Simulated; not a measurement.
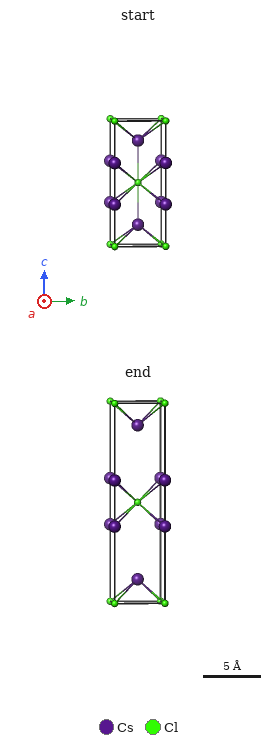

The structure of solid Cs2Cl (built on the MoSi2 (C11b)_139 type) before (top) and after (bottom) a relaxation, at one scale.

Style: ball-and-stick. Shown: the conventional cell (2 times the calculation's cell), from a free direction. Lengths and directions refer to the drawn axes.

Case: MoSi2 (C11b) type (I4/mmm, No. 139).

Theory: DFT PBE, scalar-relativistic, plane waves, PAW.

Input file:
```yaml
crystal:
  lattice:
    - [-2.2560145943, 2.2560145943, 5.5342858016]
    - [2.2560145943, -2.2560145943, 5.5342858016]
    - [2.2560145943, 2.2560145943, -5.5342858016]
  atoms:
    - { symbol: Cs, position: [0.665, 0.665, 0.0] }
    - { symbol: Cs, position: [0.335, 0.335, 0.0] }
    - { symbol: Cl, position: [0.0, 0.0, 0.0] }
basis:
  ecutwfc: 420
kpoints:
  mp_grid: { grid: [14, 14, 14] }
hamiltonian:
  xc: pbe
scf:
  occupations: { method: gaussian, width: 0.1 }
output:
  forces: true
  stress: true
  eigenvalues: true
relax:
  adjacent_minimum: "off"
  f_tol: 0.01
  max_steps: 80
  cell: { stress_tol: 0.05 }
```

Launched with:
```bash
dft run input.yaml --threads 1 --pin off --max-ram 2560MiB --backend cpu --events-out ev --progress --plain --runs-dir out
```

Q: Describe what moved and what it gained.

A: The run was cut off at its time limit before the relaxation converged, so the last structure is only a point on the way. The energy falls by 424 meV per atom in 17 accepted moves (19 points after the start). Largest force component: 0.069 eV/Å at the start, 0.0014 eV/Å at the end. The pressure goes from 2.18 to 0.00 GPa. The line search rejected the trial step at point 13 of the run. The SCF was repeated once at an unchanged geometry on a basis and grid sized afresh for the cell, which shifted the energy by 38.5 meV per atom at most. The largest moves relative to the cell, 0.88 Å, are those of Cs1 and Cs2. Cs2 goes along +c. Cl stays in place. The volume changes by +55.0 %, with a = b 4.512 → 4.448 Å (−1.4 %), c 11.069 → 17.648 Å (+59.4 %). Near-neighbour distances that change, for instance: Cs1–Cl3 3.708 → 6.790 Å, Cs1–Cl3 (another image) 3.676 → 3.746 Å. Bonds break: Cs1–Cl3 (3.71 → 6.79 Å), Cs2–Cl3 (3.71 → 6.79 Å). Bond angles that change, for instance: Cl3–Cs1–Cl3 120.4° → 114.2°, Cl3–Cs1–Cl3 75.7° → 72.9°. The space group stays I4/mmm (No. 139). Cost: 13 min on 1 thread of Arm Neoverse V1 (shared host), peak memory 0.86 GiB.
